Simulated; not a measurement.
# Electrostatic potential of 1T-MnBr₂ under 2H-WTe₂

1T-MnBr₂ under 2H-WTe₂ between vacuum on both sides (LDA+U, 18 × 18 k-points in the plane). The curve is the electrostatic potential energy of an electron, averaged over planes parallel to the surface; zero is the valence edge.

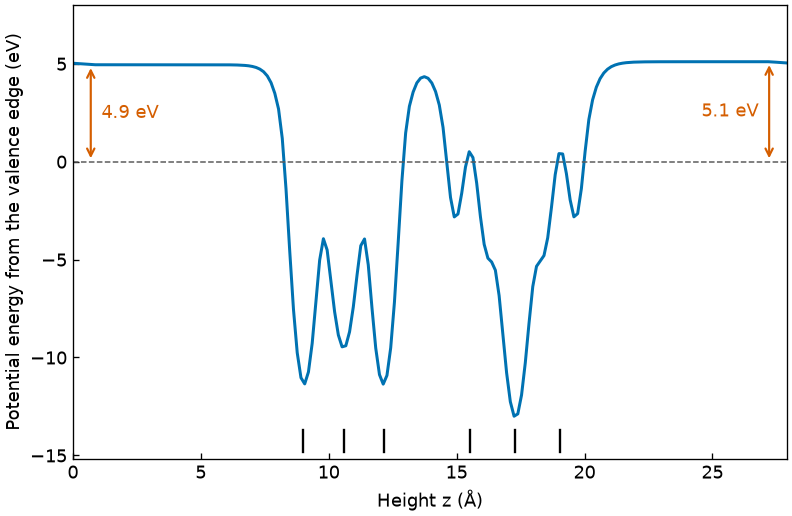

Away from the layers the potential is flat, and its height above the valence edge is the ionisation energy: 5.1 eV on the upper face and 4.9 eV on the lower one. The difference of 0.2 eV is the step that the slab's dipole makes between its two sides. The ticks at the foot mark the six atomic layers, 10.1 Å from the first to the last. Near the atoms the curve depends on how their cores are smoothed; only its flat parts count here. LDA puts the valence edge too high as a rule, so measured ionisation energies tend to be larger. Both sheets share one cell in the plane, so at least one of them is strained.

Values given without a source come from calculations.

Measured cost: 59 s on 4 threads of Intel Xeon Platinum 8488C (Sapphire Rapids), shared host (SCF, bands and DOS, LDA+U, spin-polarised, MnTe2WBr2, 6 atoms, k-mesh 18×18×1, cutoff 420 eV).
